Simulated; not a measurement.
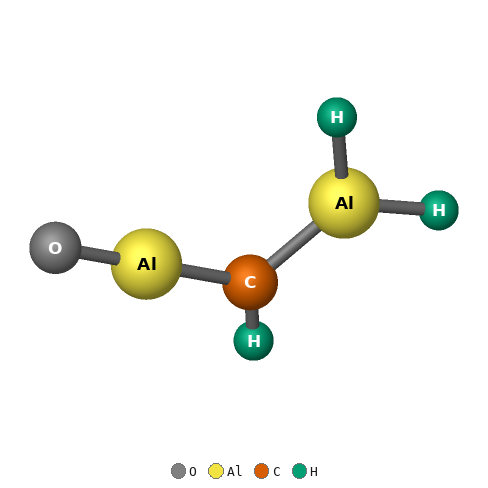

Charge −1, singlet. The computed structure is the end point of a PBE0-D4/def2-TZVPD optimisation. No frequency run is at hand to confirm it as a minimum. Method: RKS r2SCAN-D4/def2-TZVPPD.

Give the dispersion correction at this level.

Answer. −3.9 kJ/mol.

A run of the r2SCAN-D4/def2-TZVPPD calculation behind this (7 atoms in its input) took 6.5 s of wall time on 2 threads of Arm Neoverse V2. The host was shared with other jobs. The program was a development build.
